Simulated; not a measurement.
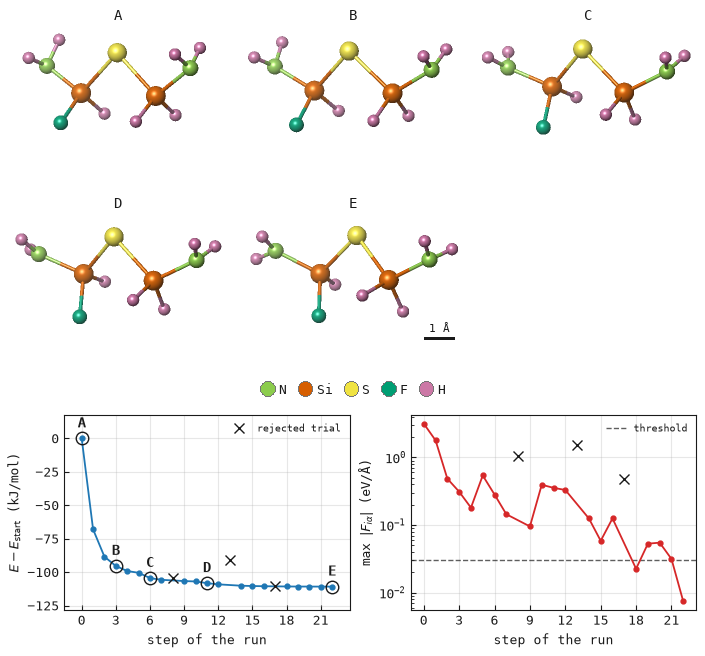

Frames of a relaxation of Si2N2H7SF (coarse preliminary run), marked on the history of the run. Style: ball-and-stick. Shown at a tilt.

The start comes from a force field.

Level of theory: RKS PBE-D4/def2-SVP. Set-up: force threshold 0.03 eV/Å; at most 200 steps.

> Describe the path.

The atom that moves furthest after the best rigid fit is an H atom (1.68 Å). Largest moves by element: H 1.68 Å, F 0.97 Å, Si 0.41 Å, S 0.36 Å, N 0.31 Å. Near-neighbour distances that change, for instance: S–Si 2.084 → 2.205 Å, N–Si 1.620 → 1.713 Å, H–N 0.967 → 1.024 Å, H–Si 1.443 → 1.495 Å. Bond angles that change, for instance: Si–N–H 105.1° → 121.7°, Si–N–H 104.3° → 118.1°, Si–N–H 109.4° → 121.6°. Among other motions, groups turn about S–Si by about 40°. After 19 accepted moves (22 points after the start) the energy has fallen by 110.8 kJ/mol. The largest force component goes from 3.2 to 0.0074 eV/Å. The line search rejected the trial steps at points 8, 13, 17 of the run, counted from 0. The forces were under the threshold at step 18 (counted from 0), but the run went on from there. The run took of the order of 90 core-seconds on a shared host. From step 0 to 3: H atoms move most (0.55 Å), energy −95.3 kJ/mol. From step 3 to 6: an H atom moves most (0.53 Å), energy −9.06 kJ/mol. From step 6 to 11: an H atom moves most (0.40 Å), energy −3.80 kJ/mol. From step 11 to 22: an H atom moves most (0.52 Å), energy −2.60 kJ/mol.

```
step  E − E(0), kJ/mol  largest force component, eV/Å      note
   0              0.00                         3.1659          
   1            -67.95                         1.7913          
   2            -88.43                         0.4852          
   3            -95.33                         0.3116          
   4            -99.14                         0.1808          
   5           -100.44                         0.5413          
   6           -104.38                         0.2826          
   7           -105.68                         0.1445          
   8           -104.51                         1.0469  rejected
   9           -106.62                         0.0954          
  10           -106.92                         0.3948          
  11           -108.18                         0.3554          
  12           -109.07                         0.3304          
  13            -91.17                         1.5202  rejected
  14           -110.10                         0.1252          
  15           -110.33                         0.0585          
  16           -110.48                         0.1254          
  17           -110.13                         0.4775  rejected
  18           -110.67                         0.0226          
  19           -110.72                         0.0530          
  20           -110.74                         0.0549          
  21           -110.76                         0.0315          
  22           -110.78                         0.0074
```

Hardware used: 2 threads of AMD EPYC 7R13. The machine was shared, and the program was a development build.
